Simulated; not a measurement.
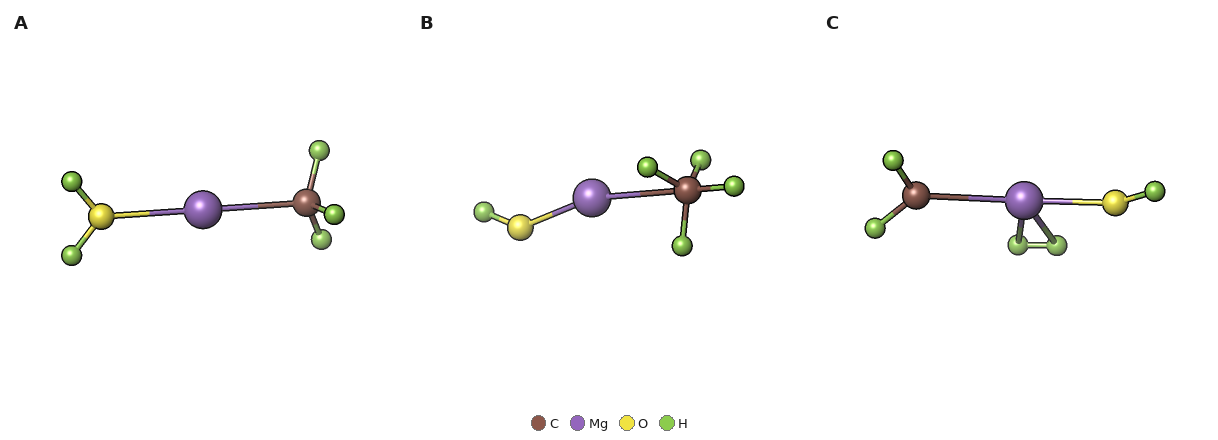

3 stationary structures of one formula. State: charge +1, singlet. Geometries: PBE-D4/def2-SVP. Electronic energies: PBE-D4/def2-SVP, without zero-point energy. No frequency run is at hand to confirm each as a minimum. Each is one conformer, not always the lowest.

> Which structure is the most stable?

A is lowest; B lies 7.5 kcal/mol above it, C lies 97.2 kcal/mol above it (C1).

Timing: 3 timed runs behind this (inputs of 8 atoms) took 7 to 62 s of wall time each, on 2 threads of Arm Neoverse V1. The hosts were shared, so the times are rough. The program was a development build.
